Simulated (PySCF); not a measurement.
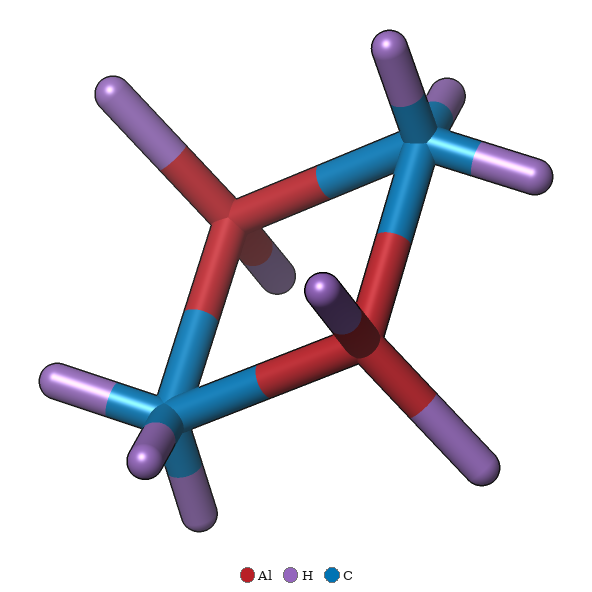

Computed geometry: PBE0-D3(BJ)/def2-SVP optimisation. No frequency run is at hand to confirm it as a minimum. Method: PBE0/pcSseg-1 (pcSseg-2 on Al), gas phase (PySCF 2.14.0).

Predict the main results.

The species is C2H10Al2.
- dipole moment: 0.08 D
- HOMO energy (Kohn–Sham orbital): −8.19 eV
- LUMO energy (Kohn–Sham orbital): −0.22 eV
- HOMO–LUMO gap: 7.97 eV

Time and hardware: the PBE0/pcSseg-1 Al:pcSseg-2 NMR shielding run behind this (14 atoms in its input) took 23 s of wall time on one thread of Arm Neoverse V1, with a peak memory of 0.96 GiB. The host was shared, so the time is rough.
